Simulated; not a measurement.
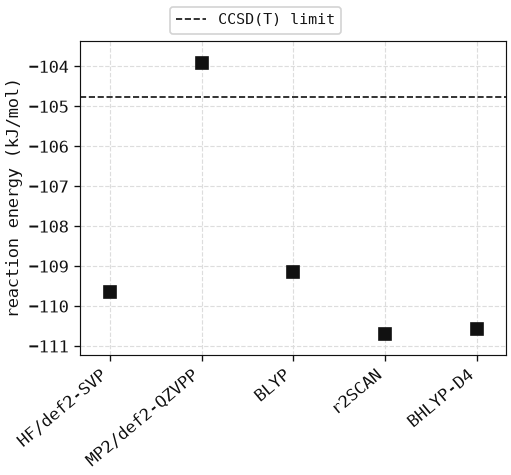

Electronic reaction energy of C₃H₈Se (CC[Se]C) + GeH₃F ([F][GeH3]) → CH₅FGeSe (C[Se][GeH2][F]) + C₂H₆ (CC) (SMILES in brackets) at several levels (functionals in def2-TZVPP unless a basis is named), isolated molecules at PBE0-D4 triple-zeta geometries, minima by their frequencies, no zero-point or thermal terms. The line is frozen-core CCSD(T) at the basis limit (MP2 extrapolated from triple and quadruple zeta, plus CCSD(T) less MP2 in a smaller set). No dispersion term is added to BLYP and r2SCAN. The distance of HF/def2-SVP and MP2/def2-QZVPP to the limit includes basis error.

Q: What range do the values span, the line included?

A: From −110.7 kJ/mol (r2SCAN) to −103.9 kJ/mol (MP2/def2-QZVPP).

Q: Give the values.

A:
```
         level  kJ/mol  less CCSD(T) limit
   HF/def2-SVP  −109.7                −4.9
MP2/def2-QZVPP  −103.9                 0.8
          BLYP  −109.1                −4.4
        r2SCAN  −110.7                −5.9
      BHLYP-D4  −110.6                −5.8
 CCSD(T) limit  −104.8                 0.0
```

Caveats: no scalar relativity up to krypton; outer-core shells are correlated without core-valence functions, which makes the correlated values less sure; one conformer of each flexible molecule.
